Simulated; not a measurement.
**Be2Ru3: a trial structure relaxed**

Aim: relax a trial structure of Be2Ru3 and see where it ends.

Program: an electronic-structure code. Level of theory: DFT PBE, scalar-relativistic, plane waves, PAW. These are calculated values, not measurements.

### 1 Starting point

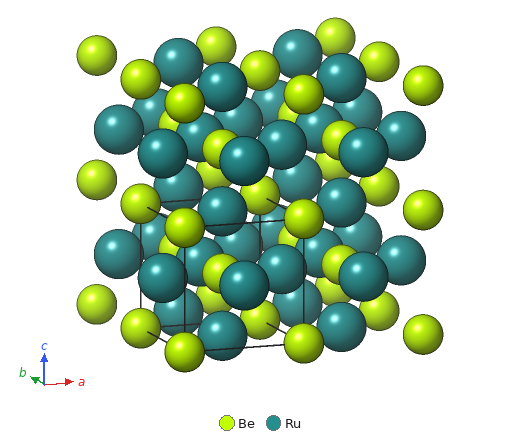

Start, viewed slightly off an axis; beryllium green, ruthenium teal. 2×2×2 cells are drawn. Atoms on the faces are drawn again on the opposite ones.

As a file:

```cif
data_structure
_symmetry_space_group_name_H-M 'P 1'
_symmetry_Int_Tables_number 1
_cell_length_a 3.9856
_cell_length_b 3.9856
_cell_length_c 3.9856
_cell_angle_alpha 90.000
_cell_angle_beta 90.000
_cell_angle_gamma 90.000
_cell_volume 63.31
loop_
_atom_site_label
_atom_site_type_symbol
_atom_site_fract_x
_atom_site_fract_y
_atom_site_fract_z
_atom_site_occupancy
Be1 Be 0.00000 0.00000 0.00000 1
Be2 Be 0.50000 0.50000 0.50000 1
Ru1 Ru 0.00000 0.50000 0.50000 1
Ru2 Ru 0.50000 0.00000 0.50000 1
Ru3 Ru 0.50000 0.50000 0.00000 1
```

Recipe of the guess: random cell by space group and Wyckoff sites (Pm-3m, No. 221). Its size is a rough estimate.

### 2 A first look at the guess

The input, input.yaml:

```yaml
crystal:
  lattice:
    - [3.98560782, 0.0, 0.0]
    - [0.0, 3.98560782, 0.0]
    - [0.0, 0.0, 3.98560782]
  atoms:
    - { symbol: Be, position: [0.0, 0.0, 0.0] }
    - { symbol: Be, position: [0.5, 0.5, 0.5] }
    - { symbol: Ru, position: [0.0, 0.5, 0.5] }
    - { symbol: Ru, position: [0.5, 0.0, 0.5] }
    - { symbol: Ru, position: [0.5, 0.5, 0.0] }
basis:
  ecutwfc: 420
kpoints:
  mp_grid: { grid: [4, 4, 4] }
hamiltonian:
  xc: pbe
scf:
  occupations: { method: gaussian, width: 0.1 }
  lower_state_search: "off"
output:
  forces: true
  stress: true
  eigenvalues: true
```

The run is started by

```bash
$ dft run input.yaml --threads 1 --pin off --max-ram 2048MiB --backend cpu --events-out ev --progress --plain --runs-dir out
```

The log of the run, cut to the lines that bear on the results:

```text
Warning: RAYON_NUM_THREADS=1 ignored (pool sized by the plan → 1); use --threads N
[...]
Pseudopotentials: kind: paw
Pseudopotential: Be, paw, valence charge 2, recommended cutoff 420 eV (normal), Be.paw
Pseudopotential: Ru, paw, valence charge 16, recommended cutoff 420 eV (normal), Ru.paw
Functional definition: PBE
[...]
Crystal: 5 atoms, lattice volume = 63.312 Å³
Basis set: ecut = 420 eV, 1237 PW (Γ), exchange–correlation on 54×54×54 points (8 copies of the dense FFT grid, shifted against one another)
Bands: 32, of which v1, the nominal top of the filled ones, is band 26 counted from 1 (25 counted from 0)
Symmetry: 48 space group operations
Space group: Pm-3m (ITA 221), of the structure as read, at distance tolerance 4.0e-5 Å
k-points: 10 of 64
[...]
SCF iter   1: F=—  HF=-17817.798505 eV  |F-HF|=—  |Δ(HF+E_count)|=         —  Δρ=1.18e-2  dr2=4.67e-2  ethr=1.77e-3  ⟨swp⟩=5.4  Hψ=1294  notcnv=0
[...]
SCF iter   7: F=-17817.788884 eV  HF=-17817.788884 eV  |F-HF|=1.63e-9  |Δ(HF+E_count)|=   1.33e-8  Δρ=2.71e-6  dr2=3.65e-9  ethr=1.92e-10  ⟨swp⟩=6.2  Hψ=1114  notcnv=0
[...]
SCF converged after 7 iterations
Free energy (F): -17817.788884 eV
[...]
E sigma→0 (E₀):  -17817.771136 eV
Entropy (-TS):   -0.035496 eV (-7.099 meV/atom)
Fermi energy:    16.075687 eV
[...]
--- Forces (eV/Å), atoms counted from 1 ---
  atom   1  Be    -0.00000000     0.00000000     0.00000000
  atom   2  Be     0.00000000    -0.00000000     0.00000000
  atom   3  Ru     0.00000000    -0.00000000    -0.00000000
  atom   4  Ru    -0.00000000    -0.00000000    -0.00000000
  atom   5  Ru    -0.00000000    -0.00000000    -0.00000000
[...]
--- Stress (GPa, compression-positive) ---
        7.859484       0.000000       0.000000
        0.000000       7.859484       0.000000
        0.000000      -0.000000       7.859484
  P = ⅓ Tr σ = 7.8595 GPa (78.595 kbar)
--- Band table (eV; the first three rows and the last of 10) ---
[...]
```

Wall time 1.5 s (1 thread of Arm Neoverse V1, shared host); peak memory 0.29 GiB.

Read-out: pressure 7.9 GPa, largest force 0.00 eV/Å, gap on this mesh none (metal). A cheap, loose relaxation comes first.

### 3 Coarse relaxation

Edit input.yaml of step 2 so:

```diff
@@ -24 +24,6 @@
   eigenvalues: true
+relax:
+  adjacent_minimum: "off"
+  f_tol: 0.04
+  max_steps: 70
+  cell: { stress_tol: 0.4 }
```

The run is started by

```bash
$ dft run input.yaml --threads 1 --pin off --max-ram 2048MiB --backend cpu --events-out ev --progress --plain --runs-dir out
```

The log of the run, cut to the lines that bear on the results:

```text
Warning: RAYON_NUM_THREADS=1 ignored (pool sized by the plan → 1); use --threads N
[...]
[... 4 set-up lines as earlier in the session ...]
[...]
Crystal: 5 atoms, lattice volume = 63.312 Å³
Basis set: ecut = 420 eV, 1237 PW (Γ), exchange–correlation on 54×54×54 points (8 copies of the dense FFT grid, shifted against one another)
Bands: 32, of which v1, the nominal top of the filled ones, is band 26 counted from 1 (25 counted from 0)
[... 2 set-up lines as earlier in the session ...]
k-points: 10 of 64
[...]
SCF iter   1: F=—  HF=-17817.798505 eV  |F-HF|=—  |Δ(HF+E_count)|=         —  Δρ=1.18e-2  dr2=4.67e-2  ethr=1.77e-3  ⟨swp⟩=5.4  Hψ=1294  notcnv=0
[...]
--- Stress (GPa, compression-positive) ---
        0.077810      -0.000000       0.000000
        0.000000       0.077810      -0.000000
        0.000000      -0.000000       0.077810
  P = ⅓ Tr σ = 0.0778 GPa (0.778 kbar)
--- Band table (eV; the first three rows and the last of 10) ---
[...]
--- Relaxed structure (2 steps of the walk, 2 accepted, 1 SCFs on fresh bases) ---
  F+E_penalty+E_count = -17817.85069139 eV   max|allowed force component| = 1.407e-29 eV/Å   (the final SCF, on the basis selected at the relaxed cell)
  cell:  # Å, volume = 65.8981 Å³
    - [4.03915924638494, -1.2638915260041235e-34, 6.419766481290786e-34]
    - [-1.2638915260041235e-34, 4.03915924638494, 0.0]
    - [6.419766481290786e-34, 0.0, 4.03915924638494]
  atoms:
    - { symbol: Be, position: [-6.442948499926203e-35, 6.99663938663861e-36, 5.436237796812734e-36] }
    - { symbol: Be, position: [0.5, 0.5, 0.5] }
    - { symbol: Ru, position: [1.610737124981552e-35, 0.5, 0.5] }
    - { symbol: Ru, position: [0.5, -1.560401589825876e-36, 0.5] }
    - { symbol: Ru, position: [0.5, 0.5, -1.6107371249815477e-36] }
```

It took 4.9 s on 1 thread of Arm Neoverse V1, shared host; peak memory 0.31 GiB.

Step by step:

```
step  E - E(step 1) (eV/cell)  largest force component (eV/Å)  pressure (GPa)  volume (Å³)
   1                   0.0000                          0.0000            7.86        63.31
   2                  -0.0610                          0.0000            0.08        65.90
   3                  -0.0618                          0.0000            0.08        65.90
```

Step 1 is the start. Step 3 repeats the geometry before it on a plane-wave basis chosen anew for that cell, so its energy need not be comparable with the rows above.

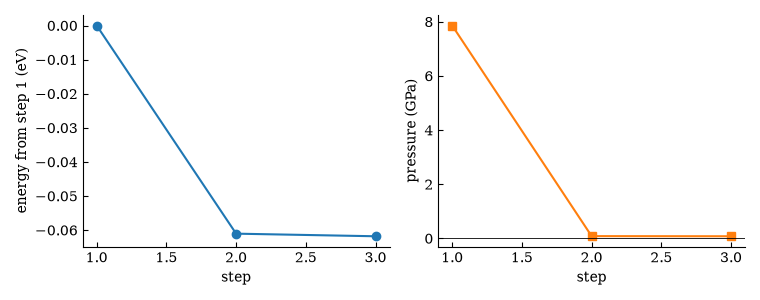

Energy and pressure along the relaxation.

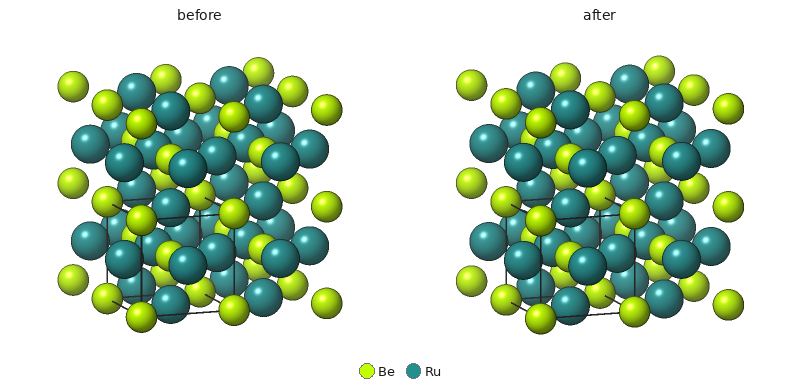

The structure before (left) and after (right) the relaxation, drawn at the same scale. The change is too small to see at this scale.

|  | before | after | change |
| --- | --- | --- | --- |
| a (Å) | 3.986 | 4.039 | +1.3 % |
| b (Å) | 3.986 | 4.039 | +1.3 % |
| c (Å) | 3.986 | 4.039 | +1.3 % |
| volume (Å³/atom) | 12.66 | 13.18 | +4.1 % |
| shortest distance (Å) | 1.993 | 2.020 | +1.3 % |
| space group (0.01 Å) | Pm-3m | Pm-3m | same |

The run keeps the 48 symmetry operations of the start, so it could not have lowered the symmetry.

### 4 Relaxation on the finer mesh

The end of the coarse run is made exact in the group found at a tolerance of 0.06 Å and reduced to its primitive cell.

The input, input.yaml:

```yaml
crystal:
  lattice:
    - [4.0391592464, 0.0, 0.0]
    - [0.0, 4.0391592464, 0.0]
    - [0.0, 0.0, 4.0391592464]
  atoms:
    - { symbol: Be, position: [0.0, 0.0, 0.0] }
    - { symbol: Be, position: [0.5, 0.5, 0.5] }
    - { symbol: Ru, position: [0.0, 0.5, 0.5] }
    - { symbol: Ru, position: [0.5, 0.0, 0.5] }
    - { symbol: Ru, position: [0.5, 0.5, 0.0] }
basis:
  ecutwfc: 420
kpoints:
  mp_grid: { grid: [10, 10, 10] }
hamiltonian:
  xc: pbe
scf:
  occupations: { method: gaussian, width: 0.1 }
output:
  forces: true
  stress: true
  eigenvalues: true
relax:
  adjacent_minimum: "off"
  f_tol: 0.01
  max_steps: 80
  cell: { stress_tol: 0.05 }
```

The run is started by

```bash
$ dft run input.yaml --threads 1 --pin off --max-ram 2048MiB --backend cpu --events-out ev --progress --plain --runs-dir out
```

The log of the run, cut to the lines that bear on the results:

```text
Warning: RAYON_NUM_THREADS=1 ignored (pool sized by the plan → 1); use --threads N
[...]
[... 4 set-up lines as earlier in the session ...]
[...]
Crystal: 5 atoms, lattice volume = 65.898 Å³
Basis set: ecut = 420 eV, 1309 PW (Γ), exchange–correlation on 54×54×54 points (8 copies of the dense FFT grid, shifted against one another)
Bands: 32, of which v1, the nominal top of the filled ones, is band 26 counted from 1 (25 counted from 0)
[... 2 set-up lines as earlier in the session ...]
k-points: 56 of 1000
[...]
SCF iter   1: F=—  HF=-17817.844608 eV  |F-HF|=—  |Δ(HF+E_count)|=         —  Δρ=8.73e-3  dr2=2.33e-2  ethr=1.77e-3  ⟨swp⟩=5.4  Hψ=7281  notcnv=0
[...]
  atom   3  Ru     0.00000000    -0.00000000    -0.00000000
  atom   4  Ru     0.00000000    -0.00000000    -0.00000000
  atom   5  Ru     0.00000000    -0.00000000     0.00000000
[...]
--- Stress (GPa, compression-positive) ---
       -0.032533       0.000000       0.000000
       -0.000000      -0.032533       0.000000
        0.000000       0.000000      -0.032533
  P = ⅓ Tr σ = -0.0325 GPa (-0.325 kbar)
--- Band table (eV; the first three rows and the last of 56) ---
[...]
--- Relaxed structure (1 steps of the walk, 1 accepted, 1 SCFs on fresh bases) ---
  F+E_penalty+E_count = -17817.84048217 eV   max|allowed force component| = 3.244e-29 eV/Å   (the final SCF, on the basis selected at the relaxed cell)
  cell:  # Å, volume = 65.8981 Å³
    - [4.0391592464, 0.0, 0.0]
    - [0.0, 4.0391592464, 0.0]
    - [0.0, 0.0, 4.0391592464]
  atoms:
    - { symbol: Be, position: [0.0, 0.0, 0.0] }
    - { symbol: Be, position: [0.5, 0.5, 0.5] }
    - { symbol: Ru, position: [0.0, 0.5, 0.5] }
    - { symbol: Ru, position: [0.5, 0.0, 0.5] }
    - { symbol: Ru, position: [0.5, 0.5, 0.0] }
```

Wall time 16 s (1 thread of Arm Neoverse V1, shared host); peak memory 0.38 GiB.

Step by step:

| step | E - E(step 1) (eV/cell) | largest force component (eV/Å) | pressure (GPa) | volume (Å³) |
| --- | --- | --- | --- | --- |
| 1 | 0.0000 | 0.0000 | -0.03 | 65.90 |
| 2 | 0.0000 | 0.0000 | -0.03 | 65.90 |

Step 1 is the start. Step 2 repeats the geometry before it on a plane-wave basis chosen anew for that cell, so its energy need not be comparable with the rows above.

|  | before | after | change |
| --- | --- | --- | --- |
| a (Å) | 4.039 | 4.039 | 0.0 % |
| b (Å) | 4.039 | 4.039 | 0.0 % |
| c (Å) | 4.039 | 4.039 | 0.0 % |
| volume (Å³/atom) | 13.18 | 13.18 | 0.0 % |
| shortest distance (Å) | 2.020 | 2.020 | 0.0 % |
| space group (0.01 Å) | Pm-3m | Pm-3m | same |

The run keeps the 48 symmetry operations of the start, so it could not have lowered the symmetry.

### 5 Changing settings: hubbard.sites [{species: Ru, l: d, u_eff: 6.0}], hubbard.double_counting fll, lower_state_search standard

Edit input.yaml of step 4 so:

```diff
@@ -17,12 +17,9 @@
   xc: pbe
+  hubbard: { sites: [{ species: Ru, l: d, u_eff: 6.0 }], double_counting: fll }
 scf:
   occupations: { method: gaussian, width: 0.1 }
+  lower_state_search: standard
 output:
   forces: true
+  eigenvalues: true
   stress: true
-  eigenvalues: true
-relax:
-  adjacent_minimum: "off"
-  f_tol: 0.01
-  max_steps: 80
-  cell: { stress_tol: 0.05 }
```

The run is started by

```bash
$ dft run input.yaml --threads 1 --pin off --max-ram 2048MiB --backend cpu --events-out ev --progress --plain --runs-dir out
```

The log of the run, cut to the lines that bear on the results:

```text
Warning: RAYON_NUM_THREADS=1 ignored (pool sized by the plan → 1); use --threads N
Be: projections on atomic orbitals take those of the free atom [He] 2s2, of charge +0.00 (hamiltonian.pseudopotentials.projection_atoms); the dataset's partial waves leave at most 1.1e-9 of an orbital's norm unspanned inside its sphere
Ru: projections on atomic orbitals take those of the free atom [Ar 3d10] 4s2 4p6 4d7 5s1, of charge +0.00 (hamiltonian.pseudopotentials.projection_atoms); the dataset's partial waves leave at most 8.1e-6 of an orbital's norm unspanned inside its sphere
[...]
[... 4 set-up lines as earlier in the session ...]
[...]
Crystal: 5 atoms, lattice volume = 65.898 Å³
[...]
SCF iter  12: F=-17802.710551 eV  HF=-17802.710551 eV  |F-HF|=4.12e-8  |Δ(HF+E_count)|=   8.80e-6  Δρ=1.80e-5  dr2=8.73e-8  ethr=1.92e-10  ⟨swp⟩=7.9  Hψ=8508  notcnv=0
[...]
SCF converged after 12 iterations
Free energy (F): -17802.710551 eV
[...]
E sigma→0 (E₀):  -17802.701731 eV
Entropy (-TS):   -0.017641 eV (-3.528 meV/atom)
Fermi energy:    14.528356 eV
[...]
--- Forces (eV/Å), atoms counted from 1 ---
  atom   1  Be    -0.00000000     0.00000000     0.00000000
  atom   2  Be     0.00000000    -0.00000000     0.00000000
  atom   3  Ru     0.00000000    -0.00000000     0.00000000
  atom   4  Ru    -0.00000000    -0.00000000    -0.00000000
  atom   5  Ru     0.00000000     0.00000000    -0.00000000
[...]
--- Stress (GPa, compression-positive) ---
       -2.068745       0.000000       0.000000
        0.000000      -2.068745       0.000000
        0.000000       0.000000      -2.068745
  P = ⅓ Tr σ = -2.0687 GPa (-20.687 kbar)
--- Band table (eV; the first three rows and the last of 56) ---
[...]
Occupation matrices written to <dir>
```

Run time: 13 s. Hardware: 1 thread of Arm Neoverse V1, shared host; peak memory 0.43 GiB.

| run | ending | energy change | pressure (GPa) | gap (eV) | force (eV/Å) | cycles | time |
| --- | --- | --- | --- | --- | --- | --- | --- |
| step 4 | converged | 0 | 0.0 | 0.00 | 0.00 | - | 16 s |
| variant | converged | +3.03 eV/atom (U changed: no physical gain or loss) | -2.1 | 0.00 | 0.00 | 12 | 13 s |

Changing the Hubbard U and search for lower states moves the energy by +3.03 eV/atom, and the pressure goes from 0.0 to -2.1 GPa. The U term adds an energy of its own, so the shift says nothing about which run is better.

### 6 What came out

| quantity | value |
| --- | --- |
| symmetry at the end (tolerance 0.05 Å) | space group Pm-3m (No. 221) |
| conventional cell | a = 4.039 Å, b = 4.039 Å, c = 4.039 Å, α = 90.00°, β = 90.00°, γ = 90.00° |
| volume | 13.18 Å³/atom |
| energy over the elements | +0.76 eV/atom |
| gap on the mesh | none (metal) |

**Reading.** The space group Pm-3m (No. 221) is kept, and the volume per atom grows by 4.1 % from the first guess. With a positive formation energy it can't be a ground state. No finished test with a distortion of lower symmetry is shown, so the end may be a saddle point.
